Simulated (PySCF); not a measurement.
**CH3F3Si (SMILES C[Si](F)(F)F): TPSS/6-31G(d) (spherical functions)**

What is the energy change on altering one bond length of CH3F3Si at TPSS/6-31G* (spherical functions)? 

The calculation is run with PySCF 2.14.0.

1 further run of the same task is left out (set aside as unsound or not needed).

## Step 1: The structure to begin with

The species is CH3F3Si (8 atoms), meant as a singlet with charge 0. SMILES: `C[Si](F)(F)F`. The shape is that of a PBE0-D4/def2-TZVP optimisation.

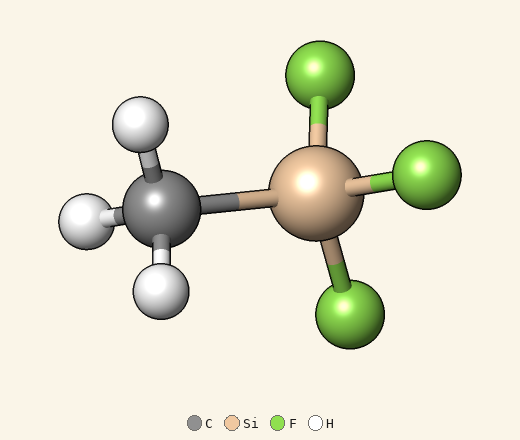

The structure, seen from a chosen angle (carbon grey, silicon light orange, fluorine green, hydrogen white).

## Step 2: A single-point energy at TPSS/6-31G(d) (spherical functions)

Contents of run.py:

```python
from pyscf import gto, dft

mol = gto.M(
    atom='''
C       -0.805300      -0.182700       0.524000
Si       0.702800       0.141500      -0.456400
F        1.973400      -0.547200       0.179200
F        0.569400      -0.403000      -1.932400
F        1.014000       1.686000      -0.557800
H       -1.002200      -1.255200       0.579500
H       -0.690300       0.199900       1.540100
H       -1.669800       0.303700       0.067900
''',
    basis='6-31g*',
    verbose=3,
    max_memory=1860,
    spin=0,
)

myscf = dft.RKS(mol)
myscf.xc = 'tpss'
myscf.conv_tol = 1e-10
myscf.grids.level = 5
myscf.kernel()
if not myscf.converged:
    myscf = myscf.newton().run(myscf.mo_coeff, myscf.mo_occ)

etot = myscf.e_tot
print('E(%s) = %.9f' % ('TPSS', etot))
```

The run is started by

```
$ OMP_NUM_THREADS=1 python run.py
```

The log of the run:

```text
converged SCF energy = -629.153610245591
E(TPSS) = -629.153610246
```

Run time: 29 s. Hardware: 1 thread of Intel Xeon Platinum 8259CL at 2.50GHz (Skylake/Cascade Lake), shared host; peak memory 0.42 GiB.

## Step 3: The distorted shape

Contents of calc.py:

```python
from pyscf import gto, dft

molecule = gto.M(
    atom='''
C       -1.821778       0.368259       0.015521
Si      -0.313678       0.692459      -0.964879
F        1.973400      -0.547200       0.179200
F       -0.447078       0.147959      -2.440879
F       -0.002478       2.236959      -1.066279
H       -2.018678      -0.704241       0.071021
H       -1.706778       0.750859       1.031621
H       -2.686278       0.854659      -0.440579
''',
    verbose=4,
    basis='6-31g*',
    max_memory=1860,
    spin=0,
    charge=0,
)

calc0 = dft.RKS(molecule)
calc0.xc = 'tpss'
calc0.conv_tol = 1e-10
calc0.grids.level = 5
calc0.kernel()
if not calc0.converged:
    calc0 = calc0.newton().run(calc0.mo_coeff, calc0.mo_occ)

e_tot = calc0.e_tot
print('E(%s) = %.9f' % ('TPSS', e_tot))
```

The run is started by

```
$ OMP_NUM_THREADS=1 python calc.py
```

The log of the run:

```text
PySCF version 2.14.0

[... 91 lines left out ...]
converged SCF energy = -628.967593116899
E(TPSS) = -628.967593117
```

Run time: 44 s. Hardware: 1 thread of Intel Xeon Platinum 8259CL at 2.50GHz (Skylake/Cascade Lake), shared host; peak memory 0.42 GiB.

## Step 4: Outcome

At TPSS/6-31G* (spherical functions):

```
                                                          quantity          value
                                         first shape: total energy  -629.15361 Eh
                                        first shape: dipole moment         2.18 D
                                          first shape: HOMO energy       -8.69 eV
                                          first shape: LUMO energy        1.02 eV
                                        first shape: HOMO–LUMO gap        9.71 eV
                                     distorted shape: total energy  -628.96759 Eh
                                    distorted shape: dipole moment         5.75 D
                                      distorted shape: HOMO energy       -5.60 eV
                                      distorted shape: LUMO energy       -4.15 eV
                                    distorted shape: HOMO–LUMO gap        1.45 eV
energy change with the Si2–F3 bond stretched from 1.579 to 2.842 Å       5.062 eV
```

One bond (distorted shape) is far stretched, which a spin-restricted single reference describes badly; a broken-symmetry solution may lie lower. With the Si2–F3 bond stretched from 1.579 to 2.842 Å the energy rises by 5.06 eV (117 kcal/mol). The first shape isn't relaxed at this level, so the change isn't measured from a minimum. A restricted reference can't describe the breaking bond well at this length.
